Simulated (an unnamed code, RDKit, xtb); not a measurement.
**C6H10FN: which of the isomers drawn lies lowest?**

A sample of isomers of C6H10FN is drawn. Aim: find which of them has the lowest free energy at 298.15 K, then its properties. The sample is small against all isomers, and the most stable one of this formula need not be in it.

The funnel: GFN2-xTB relaxations, single points with a density functional, relaxations at B3LYP-D3(BJ)/def2-SVP, harmonic vibrations (at GFN2-xTB), and a last energy at a higher level. All values are calculated.

## (1) Candidates

Isomers were taken from a list of plausible structures; this is a sample, not all of them. That gives 14 candidates.

| label | SMILES | spin |
| --- | --- | --- |
| c082 | C[C@@H](F)[C@@H]1C=CCN1 | singlet |
| c138 | C[C@@H](F)C[C@@H](C)C#N | singlet |
| c209 | C=N/C(F)=C/CCC | singlet |
| c328 | C=C(F)[C@@H]1CCNC1 | singlet |
| c390 | C/N=C1\CCC[C@@H]1F | singlet |
| c416 | C=CC[N@@]1C[C@@H]1CF | singlet |
| c470 | N=C1CCCC[C@@H]1F | singlet |
| c484 | F[C@@H]1CC=CCNC1 | singlet |
| c524 | F[C@@H]1C[C@@H]2CC[C@H]1N2 | singlet |
| c705 | CC1=CCN[C@@H]1CF | singlet |
| c738 | CC[C@@H]1CC(=N)[C@H]1F | singlet |
| c861 | N[C@]1(CF)CC12CC2 | singlet |
| c932 | C=C[C@](C)(F)/C=N/C | singlet |
| c997 | C[C@@]1(N)[C@H](F)C12CC2 | singlet |

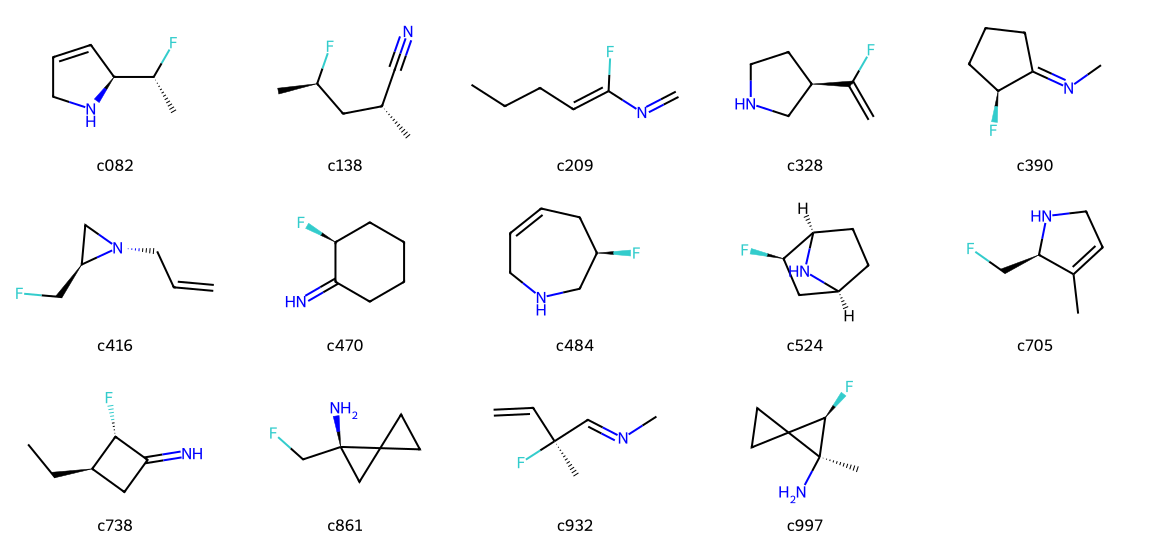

Structural formulas of the candidates.

Candidates are built by distance geometry, with a force field where one applies, in up to four conformers (letters a to d).

## (2) Cheap relaxation of all starts

All 44 starts are relaxed the same way. One of them, c524a (taken from a list of plausible isomers, embedded by distance geometry and MMFF94), in full:

File start.xyz:

```xyz
18
c524a
C      1.453986     1.347777     0.357196
C      0.628727     0.326870    -0.358840
C     -0.381873    -0.129771     0.718880
C     -1.369754     0.960938     0.973064
C     -0.599928     1.995603     1.727391
C      0.826227     1.335671     1.749536
F      1.313007     2.561728    -0.256238
N      0.478763    -0.079858     1.943096
H      2.500056     1.085507     0.396960
H      1.259108    -0.528514    -0.685009
H      0.139203     0.708761    -1.267622
H     -0.812073    -1.138736     0.560640
H     -1.865032     1.302533     0.040302
H     -2.244095     0.507585     1.607830
H     -0.587262     2.943894     1.240119
H     -1.016406     2.119534     2.751175
H      1.437519     1.796779     2.530748
H     -0.081945    -0.228283     2.752161
```

Command:

```console
$ xtb start.xyz --gfn 2 --opt
```

What it wrote (excerpt; [...] marks lines left out):

```text
* xtb version 6.7.1
[...]
          :  # basis functions                  42          :
[...]
          :  # electrons                        46          :
[...]
          :  Hamiltonian                  GFN2-xTB          :
[...]
          :  net charge                          0          :
          :  unpaired electrons                  0          :
[...]
   *** convergence criteria satisfied after 10 iterations ***
[...]
   *** GEOMETRY OPTIMIZATION CONVERGED AFTER 8 ITERATIONS ***
[...]
   *** convergence criteria satisfied after 3 iterations ***
[...]
         ::                     SUMMARY                     ::
         :::::::::::::::::::::::::::::::::::::::::::::::::::::
         :: total energy             -25.615874546766 Eh    ::
         :: gradient norm              0.000546262148 Eh/a0 ::
         :: HOMO-LUMO gap              9.982478119393 eV    ::
         ::.................................................::
         :: SCC energy               -25.890654668496 Eh    ::
         :: -> isotropic ES            0.023221880276 Eh    ::
         :: -> anisotropic ES          0.002940631047 Eh    ::
         :: -> anisotropic XC          0.009351339707 Eh    ::
         :: -> dispersion             -0.013073728882 Eh    ::
         :: repulsion energy           0.274780121730 Eh    ::
         :: add. restraining           0.000000000000 Eh    ::
         :: total charge              -0.000000000000 e     ::
         :::::::::::::::::::::::::::::::::::::::::::::::::::::
[...]
        23        2.0000           -0.3766531             -10.2493 (HOMO)
        24                         -0.0098038              -0.2668 (LUMO)
[...]
     #   Z          covCN         q      C6AA      α(0)
     1   6          3.710     0.142    18.411     6.132
     2   6          3.846    -0.073    21.867     6.652
     3   6          4.001     0.048    19.703     6.306
     4   6          3.827    -0.066    21.742     6.635
     5   6          3.827    -0.063    21.695     6.628
     6   6          3.998     0.044    19.761     6.315
     7   9          0.784    -0.258    11.853     4.067
     8   7          2.746    -0.273    27.051     7.725
     9   1          0.924     0.044     2.393     2.419
    10   1          0.925     0.048     2.340     2.392
    11   1          0.925     0.059     2.207     2.323
    12   1          0.925     0.031     2.566     2.505
    13   1          0.925     0.038     2.480     2.463
    14   1          0.924     0.027     2.627     2.535
[...]
     #   Z sym  total        # sym  WBO       # sym  WBO       # sym  WBO
 ---------------------------------------------------------------------------
     1   6      3.899 --     2      0.986     6      0.972     9      0.967
                             7      0.929
     2   6      3.994 --     3      0.993     1      0.986    10      0.979
                            11      0.974
     3   6      3.983 --     8      1.000     2      0.993     4      0.983
                            12      0.970
     4   6      3.997 --     5      1.005     3      0.983    14      0.982
                            13      0.979
     5   6      3.996 --     4      1.005    16      0.982     6      0.982
                            15      0.978
     6   6      3.984 --     8      1.004     5      0.982     1      0.972
                            17      0.970
     7   9      1.003 --     1      0.929
[...]
molecular dipole:
                 x           y           z       tot (Debye)
 q only:       -0.311      -0.554       0.263
   full:       -0.543      -0.487       0.423       2.144
molecular quadrupole (traceless):
[...]
          | TOTAL ENERGY              -25.615874546766 Eh   |
          | GRADIENT NORM               0.000546262148 Eh/α |
          | HOMO-LUMO GAP               9.982478119393 eV   |
           -------------------------------------------------
[...]
```

## (3) The minima found

44 of the 44 relaxations converged; 2 ended on a minimum already found. 42 distinct structures remain, the lowest 22 here:

| label | start | SMILES after | spin | energy (kcal/mol) |
| --- | --- | --- | --- | --- |
| c524a | drawn | F[C@@H]1C[C@@H]2CC[C@H]1N2 | singlet | 0.0 |
| c524b | drawn | F[C@@H]1C[C@@H]2CC[C@H]1N2 | singlet | 0.3 |
| c390a | drawn | C/N=C1\CCC[C@@H]1F | singlet | 12.7 |
| c390b | drawn | C/N=C1\CCC[C@@H]1F | singlet | 13.1 |
| c470a | drawn | N=C1CCCC[C@@H]1F | singlet | 17.8 |
| c470b | drawn | N=C1CCCC[C@@H]1F | singlet | 17.9 |
| c705c | drawn | CC1=CCN[C@@H]1CF | singlet | 22.9 |
| c705a | drawn | CC1=CCN[C@@H]1CF | singlet | 23.5 |
| c705b | drawn | CC1=CCN[C@@H]1CF | singlet | 23.9 |
| c705d | drawn | CC1=CCN[C@@H]1CF | singlet | 24.5 |
| c082a | drawn | C[C@@H](F)[C@@H]1C=CCN1 | singlet | 25.3 |
| c082c | drawn | C[C@@H](F)[C@@H]1C=CCN1 | singlet | 25.7 |
| c082b | drawn | C[C@@H](F)[C@@H]1C=CCN1 | singlet | 26.3 |
| c328a | drawn | C=C(F)[C@@H]1CCNC1 | singlet | 26.6 |
| c138a | drawn | C[C@@H](F)C[C@@H](C)C#N | singlet | 26.7 |
| c328d | drawn | C=C(F)[C@@H]1CCNC1 | singlet | 26.8 |
| c328c | drawn | C=C(F)[C@@H]1CCNC1 | singlet | 27.1 |
| c082d | drawn | C[C@@H](F)[C@@H]1C=CCN1 | singlet | 27.2 |
| c328b | drawn | C=C(F)[C@@H]1CCNC1 | singlet | 27.3 |
| c138d | drawn | C[C@@H](F)C[C@@H](C)C#N | singlet | 28.4 |
| c138c | drawn | C[C@@H](F)C[C@@H](C)C#N | singlet | 29.6 |
| c138b | drawn | C[C@@H](F)C[C@@H](C)C#N | singlet | 29.8 |

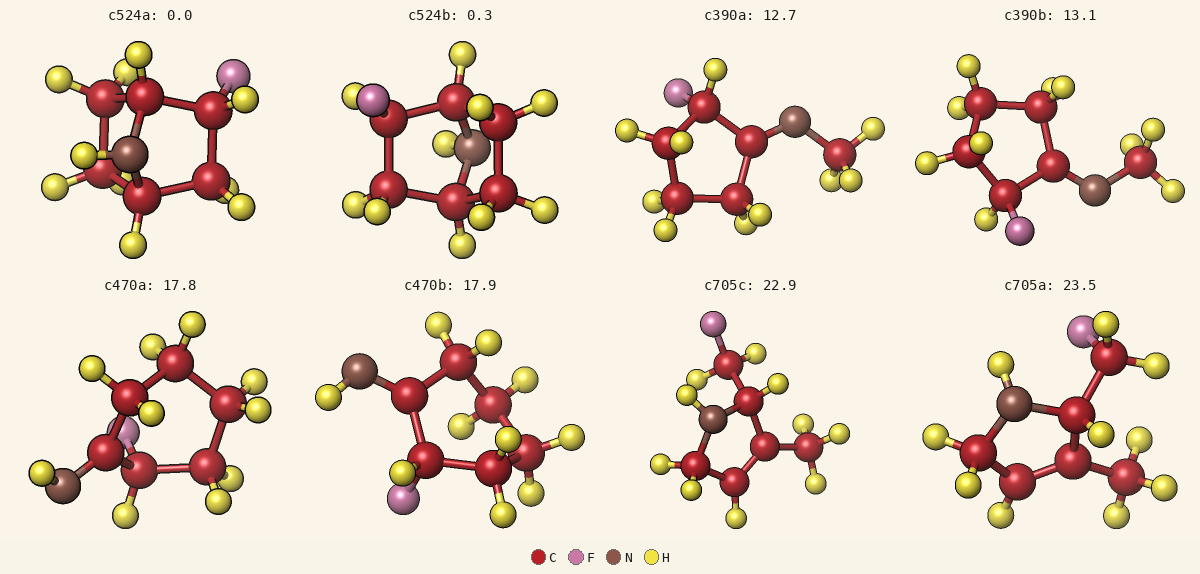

The 8 lowest minima that did not fall apart, with their GFN2-xTB energies in kcal/mol.

## (4) Screening with a density functional

A choice of the minima (the low ones first, few conformers of a pattern, up to a cap) and the lowest that fell apart get a single point at r2SCAN-D4/def2-SVP on the tight-binding geometry, and one at HF/STO-3G for comparison. The lowest singlets are also tried as triplets at the same geometry (label ending in t). Within 30 kcal/mol but not screened, among others: c705b, c705d, c082b, c328c, c082d, c328b, c138c, c138b. The first, c524a:

File input.yaml:

```yaml
crystal:
  periodic: [false, false, false]
  atoms:
    - {symbol: C, position_ang: [1.421773, 1.360481, 0.386260]}
    - {symbol: C, position_ang: [0.594769, 0.301355, -0.361933]}
    - {symbol: C, position_ang: [-0.368114, -0.167845, 0.736134]}
    - {symbol: C, position_ang: [-1.425865, 0.931828, 0.966426]}
    - {symbol: C, position_ang: [-0.603585, 2.009764, 1.696486]}
    - {symbol: C, position_ang: [0.783986, 1.339913, 1.786015]}
    - {symbol: F, position_ang: [1.340098, 2.597183, -0.212472]}
    - {symbol: "N", position_ang: [0.509705, -0.086443, 1.900046]}
    - {symbol: H, position_ang: [2.486842, 1.114708, 0.425352]}
    - {symbol: H, position_ang: [1.225166, -0.516831, -0.703094]}
    - {symbol: H, position_ang: [0.083466, 0.740410, -1.216007]}
    - {symbol: H, position_ang: [-0.776200, -1.164201, 0.576460]}
    - {symbol: H, position_ang: [-1.849749, 1.289752, 0.030672]}
    - {symbol: H, position_ang: [-2.238849, 0.556709, 1.589341]}
    - {symbol: H, position_ang: [-0.559129, 2.949227, 1.150825]}
    - {symbol: H, position_ang: [-0.991571, 2.209189, 2.695803]}
    - {symbol: H, position_ang: [1.427677, 1.727330, 2.573392]}
    - {symbol: H, position_ang: [0.017806, -0.304511, 2.761683]}
basis:
  gaussian: {orbitals: def2-SVP}
magnetization: {spin_polarized: false}
hamiltonian: {xc: {name: r2SCAN}, dispersion: d4}
scf: {lower_state_search: off}
```

Command:

```console
$ dft run input.yaml --threads 4 --pin off --max-ram 7830MiB --events-out events.jsonl --progress --plain --runs-dir runs
```

What it wrote (excerpt; [...] marks lines left out):

```text
Warning: RAYON_NUM_THREADS=4 ignored (pool sized by the plan → 4); use --threads N
Functional definition: r2SCAN
  name "r2SCAN"
[...]
1848 factors; their error is unknown
[...]
mean field -10577.97870862 eV, -388.7335475304 hartree, gradient 3.3e-6 eV, S^2 0.000000; 0 other end points of the search recorded, 0 dependent functions left out
reference -10577.97871944 eV, -388.7335479278 hartree; 31, 31 occupied and 131, 131 virtual orbitals, 1848 factors
Total energy: -10578.10106269 eV, -388.7380439596 hartree
Checks for a lower state left out: stability, starts, cluster_reference, orbital_swaps, neighbouring_geometries, increment
```

It took 2.5 s on 4 threads of Arm Neoverse V1, shared host; peak memory 0.23 GiB.

Relative energies in kcal/mol, each column from its lowest structure that stays in one piece:

| label | SMILES | spin | GFN2-xTB | HF/STO-3G | r2SCAN-D4/def2-SVP |
| --- | --- | --- | --- | --- | --- |
| c524a | F[C@@H]1C[C@@H]2CC[C@H]1N2 | singlet | 0.0 | 0.0 | 0.0 |
| c524b | F[C@@H]1C[C@@H]2CC[C@H]1N2 | singlet | 0.3 | 0.8 | 0.7 |
| c138a | C[C@@H](F)C[C@@H](C)C#N | singlet | 26.7 | 24.7 | 3.0 |
| c470a | N=C1CCCC[C@@H]1F | singlet | 17.8 | 28.6 | 3.1 |
| c470b | N=C1CCCC[C@@H]1F | singlet | 17.9 | 29.1 | 3.7 |
| c138d | C[C@@H](F)C[C@@H](C)C#N | singlet | 28.4 | 27.1 | 5.9 |
| c390a | C/N=C1\CCC[C@@H]1F | singlet | 12.7 | 27.8 | 9.2 |
| c390b | C/N=C1\CCC[C@@H]1F | singlet | 13.1 | 27.8 | 10.2 |
| c082a | C[C@@H](F)[C@@H]1C=CCN1 | singlet | 25.3 | 41.3 | 14.5 |
| c082c | C[C@@H](F)[C@@H]1C=CCN1 | singlet | 25.7 | 43.3 | 14.9 |
| c705a | CC1=CCN[C@@H]1CF | singlet | 23.5 | 39.9 | 15.3 |
| c705c | CC1=CCN[C@@H]1CF | singlet | 22.9 | 40.8 | 15.4 |
| c328a | C=C(F)[C@@H]1CCNC1 | singlet | 26.6 | 38.4 | 15.7 |
| c328d | C=C(F)[C@@H]1CCNC1 | singlet | 26.8 | 40.9 | 19.0 |
| c524at | F[C@@H]1C[C@@H]2CC[C@H]1N2 | triplet | – | – | 151.0 |
| c138at | C[C@@H](F)C[C@@H](C)C#N | triplet | – | – | 157.8 |

Measured from c524a, GFN2-xTB misplaces c138a by 24 kcal/mol against r2SCAN-D4/def2-SVP, so minima dropped on its energies alone could hide the lowest isomer.

## (5) Third filter: density-functional geometries

6 candidates are relaxed at B3LYP-D3(BJ)/def2-SVP (chosen among the lowest in one piece, one conformer a pattern). The first, c524a:

input.yaml: that of step 4 with these lines changed.

```diff
@@ -23,4 +23,4 @@
   gaussian: {orbitals: def2-SVP}
-magnetization: {spin_polarized: false}
-hamiltonian: {xc: {name: r2SCAN}, dispersion: d4}
+hamiltonian: {xc: {name: B3LYP}, dispersion: d3bj}
+relax: {f_tol: 0.006}
 scf: {lower_state_search: off}
```

Command:

```console
$ dft run input.yaml --threads 4 --pin off --max-ram 7830MiB --events-out events.jsonl --progress --plain --runs-dir runs
```

What it wrote:

```text
Warning: RAYON_NUM_THREADS=4 ignored (pool sized by the plan → 4); use --threads N
The last accepted step is kept in runs//last_step.txt (removed where the run ends without a failure and the disk answers)
Functional definition: B3LYP
  name "B3LYP"
  parameter a0 = 0.2
  parameter ax = 0.72
  parameter ac = 0.81
  exchange = (1 - a0 - ax)*slater_x + ax*b88_x + a0*exact_x
  correlation = (1 - ac)*vwn_rpa_c + ac*lyp_c
these checks for a lower state are left out or cut short: stability, starts, cluster_reference, orbital_swaps, neighbouring_geometries, increment
1867 factors; integrals over basis functions are off by at most 3.1e-4 eV
mean field evaluation 1: about -10573.6216 eV, gradient 6.5e1 eV
mean field evaluation 2: about -10566.1822 eV, gradient 8.7e1 eV
mean field evaluation 4: about -10583.6896 eV, gradient 4.0e0 eV
mean field evaluation 8: about -10583.7766 eV, gradient 5.5e-2 eV
mean field evaluation 16: about -10583.7766 eV, gradient 8.5e-6 eV
mean field -10583.77660171 eV, -388.9466161714 hartree, gradient 2.7e-6 eV, S^2 0.000000; 0 other end points of the search recorded, 0 dependent functions left out
the calculation of the forces begins
reference -10583.77684369 eV, -388.9466250639 hartree; 31, 31 occupied and 131, 131 virtual orbitals, 1867 factors
relax step   1: F+E_penalty+E_count = -10584.58756646 eV  Δ(F+E_penalty+E_count) = +0.000e0 eV  max|allowed force component| = 4.514e-1 eV/Å  Δτ_max = 0.0000 Å  (16 SCF iters, accepted)
these checks for a lower state are left out or cut short: stability, starts, cluster_reference, orbital_swaps, neighbouring_geometries, increment
1867 factors; integrals over basis functions are off by at most 3.2e-4 eV
mean field -10583.81830033 eV, -388.9481485673 hartree, gradient 1.2e-6 eV, S^2 0.000000; 0 other end points of the search recorded, 0 dependent functions left out
the calculation of the forces begins
reference -10583.81854361 eV, -388.9481575076 hartree; 31, 31 occupied and 131, 131 virtual orbitals, 1867 factors
relax step   2: F+E_penalty+E_count = -10584.62496847 eV  Δ(F+E_penalty+E_count) = -3.740e-2 eV  max|allowed force component| = 1.940e-1 eV/Å  Δτ_max = 0.0277 Å  (20 SCF iters, accepted)
these checks for a lower state are left out or cut short: stability, starts, cluster_reference, orbital_swaps, neighbouring_geometries, increment
1867 factors; integrals over basis functions are off by at most 3.2e-4 eV
mean field evaluation 32: about -10583.8256 eV, gradient 1.2e-6 eV
mean field -10583.82561710 eV, -388.9484174537 hartree, gradient 1.2e-6 eV, S^2 0.000000; 0 other end points of the search recorded, 0 dependent functions left out
the calculation of the forces begins
reference -10583.82586099 eV, -388.9484264164 hartree; 31, 31 occupied and 131, 131 virtual orbitals, 1867 factors
relax step   3: F+E_penalty+E_count = -10584.62989674 eV  Δ(F+E_penalty+E_count) = -4.928e-3 eV  max|allowed force component| = 8.412e-2 eV/Å  Δτ_max = 0.0129 Å  (20 SCF iters, accepted)
[... 5 lines left out ...]
relax step   4: F+E_penalty+E_count = -10584.63027446 eV  Δ(F+E_penalty+E_count) = -3.777e-4 eV  max|allowed force component| = 1.836e-2 eV/Å  Δτ_max = 0.0041 Å  (13 SCF iters, accepted)
[... 5 lines left out ...]
relax step   5: F+E_penalty+E_count = -10584.63038818 eV  Δ(F+E_penalty+E_count) = -1.137e-4 eV  max|allowed force component| = 1.758e-2 eV/Å  Δτ_max = 0.0080 Å  (13 SCF iters, accepted)
these checks for a lower state are left out or cut short: stability, starts, cluster_reference, orbital_swaps, neighbouring_geometries, increment
1867 factors; integrals over basis functions are off by at most 3.2e-4 eV
mean field -10583.82568848 eV, -388.9484200770 hartree, gradient 2.8e-6 eV, S^2 0.000000; 0 other end points of the search recorded, 0 dependent functions left out
the calculation of the forces begins
reference -10583.82593251 eV, -388.9484290449 hartree; 31, 31 occupied and 131, 131 virtual orbitals, 1867 factors
relax step   6: F+E_penalty+E_count = -10584.63039073 eV  Δ(F+E_penalty+E_count) = -2.549e-6 eV  max|allowed force component| = 5.968e-3 eV/Å  Δτ_max = 0.0057 Å  (12 SCF iters, accepted)
Total energy: -10584.63063476 eV, -388.9780013070 hartree
Atom 0 at     1.432945     1.362459     0.387323 Å, force    -0.002026     0.002192    -0.000778 eV/Å
Atom 1 at     0.600468     0.297074    -0.368586 Å, force     0.000490    -0.000742     0.002018 eV/Å
Atom 2 at    -0.373585    -0.176419     0.726240 Å, force     0.000674    -0.002753     0.000872 eV/Å
Atom 3 at    -1.437448     0.925279     0.968911 Å, force     0.001104     0.002313     0.000485 eV/Å
Atom 4 at    -0.603263     2.020070     1.695284 Å, force     0.001789    -0.004586    -0.004101 eV/Å
Atom 5 at     0.789152     1.346416     1.787731 Å, force    -0.002379     0.001877     0.003381 eV/Å
Atom 6 at     1.346324     2.611005    -0.210317 Å, force     0.005968     0.000117    -0.000813 eV/Å
Atom 7 at     0.520013    -0.097324     1.903709 Å, force    -0.002111    -0.003967     0.003855 eV/Å
Atom 8 at     2.499839     1.099509     0.440337 Å, force     0.000391     0.002479     0.000277 eV/Å
Atom 9 at     1.232222    -0.530023    -0.719645 Å, force    -0.000605    -0.000847    -0.001207 eV/Å
Atom 10 at     0.099917     0.753667    -1.233870 Å, force    -0.004360    -0.002362    -0.002936 eV/Å
Atom 11 at    -0.783513    -1.182979     0.565835 Å, force     0.000339    -0.000640    -0.000110 eV/Å
Atom 12 at    -1.895555     1.282589     0.034443 Å, force     0.001864     0.001754    -0.000611 eV/Å
Atom 13 at    -2.249011     0.542284     1.607282 Å, force    -0.000928    -0.000367     0.000934 eV/Å
Atom 14 at    -0.561695     2.969058     1.144885 Å, force    -0.005171     0.004437     0.001893 eV/Å
Atom 15 at    -0.991720     2.230823     2.703065 Å, force     0.001411     0.001112    -0.000955 eV/Å
Atom 16 at     1.440402     1.735973     2.581910 Å, force     0.000514    -0.000601     0.002407 eV/Å
Atom 17 at     0.012735    -0.301444     2.766849 Å, force     0.003037     0.000585    -0.004610 eV/Å
Dipole moment:    -0.219377    -0.186867     0.186313 e Å
Checks for a lower state left out: stability, starts, cluster_reference, orbital_swaps, neighbouring_geometries, increment
```

It took 20 s on 4 threads of Arm Neoverse V1, shared host; peak memory 0.51 GiB.

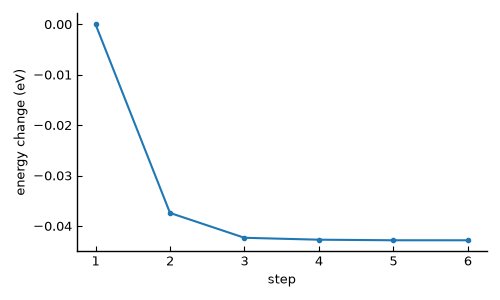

Energy along the run, all evaluated steps.

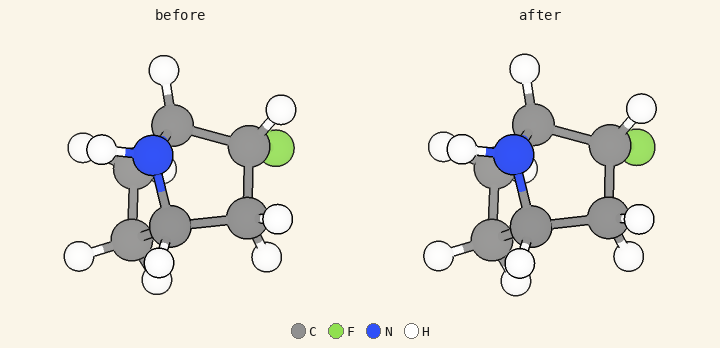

Before and after, at one scale.

After the run. Some bond lengths: C1–C2 1.549 Å, C2–C3 1.540 Å, C3–C4 1.551 Å, C4–C5 1.556 Å, C1–C6 1.541 Å, C5–C6 1.550 Å, C1–F7 1.387 Å, C3–N8 1.480 Å, C6–N8 1.473 Å, C1–H9 1.100 Å, C2–H10 1.098 Å, C2–H11 1.099 Å, C3–H12 1.099 Å, C4–H13 1.100 Å, C4–H14 1.101 Å, C5–H15 1.098 Å. Some angles: C1–C2–C3 101.8°, C2–C1–C6 102.2°, C2–C1–F7 112.0°, C6–C1–F7 112.0°, C2–C3–C4 109.1°, C2–C3–N8 99.6°, C4–C3–N8 104.6°, C3–C4–C5 101.8°, C4–C5–C6 101.8°, C1–C6–C5 108.5°.

## (6) After refinement

| label | spin | r2SCAN-D4/def2-SVP (kcal/mol) | B3LYP-D3(BJ)/def2-SVP, relaxed (kcal/mol) | time |
| --- | --- | --- | --- | --- |
| c138a | singlet | 3.0 | 0.0 | 24 s |
| c470a | singlet | 3.1 | 2.5 | 22 s |
| c524a | singlet | 0.0 | 3.2 | 20 s |
| c390a | singlet | 9.2 | 8.3 | 98 s |
| c082a | singlet | 14.5 | 13.1 | 54 s |
| c705a | singlet | 15.3 | 14.5 | 31 s |

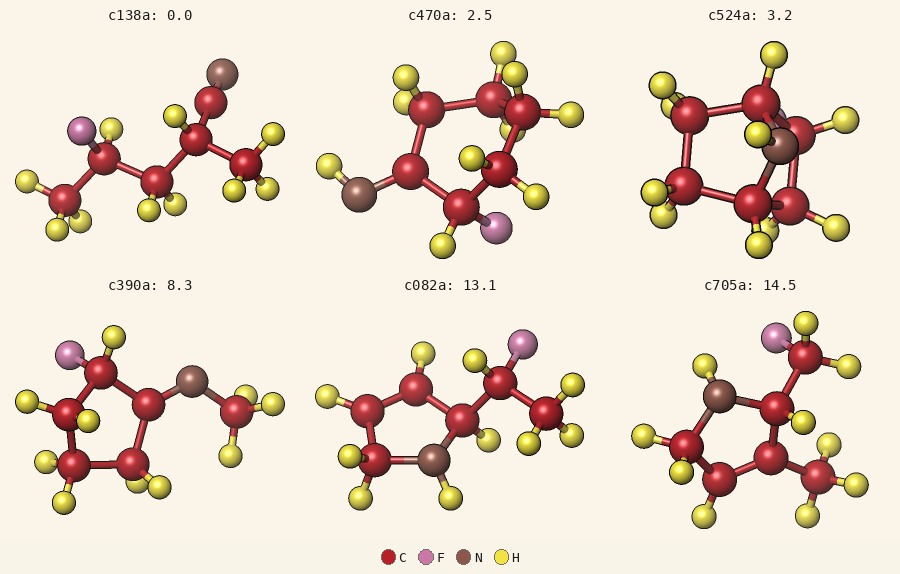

The relaxed structures, with energies at B3LYP-D3(BJ)/def2-SVP in kcal/mol.

(Continued in part 2 of 2.)
